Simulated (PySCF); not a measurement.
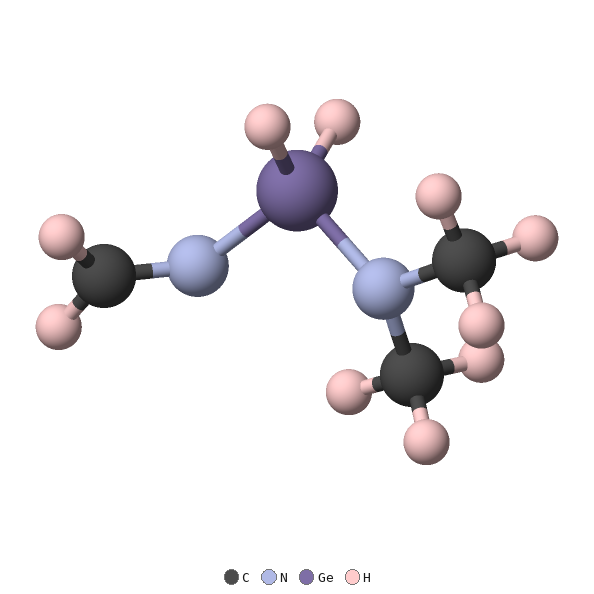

Figure drawn from computed geometries.

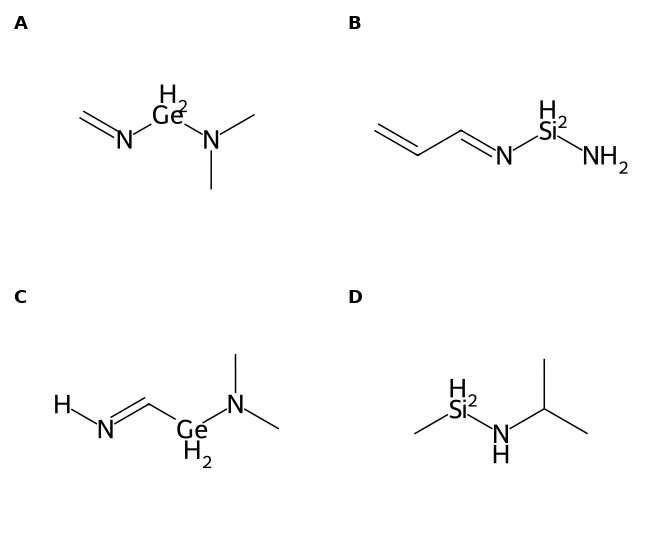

### Which structural formula matches the 3D model?

A, `C=[N][GeH2][N](C)C`.

Timing: 4 timed runs behind this (inputs of 14 to 19 atoms) needed 54 s to 1.8 min of wall time each, on one thread of Arm Neoverse N1. The hosts were shared with other jobs, which can slow a run.
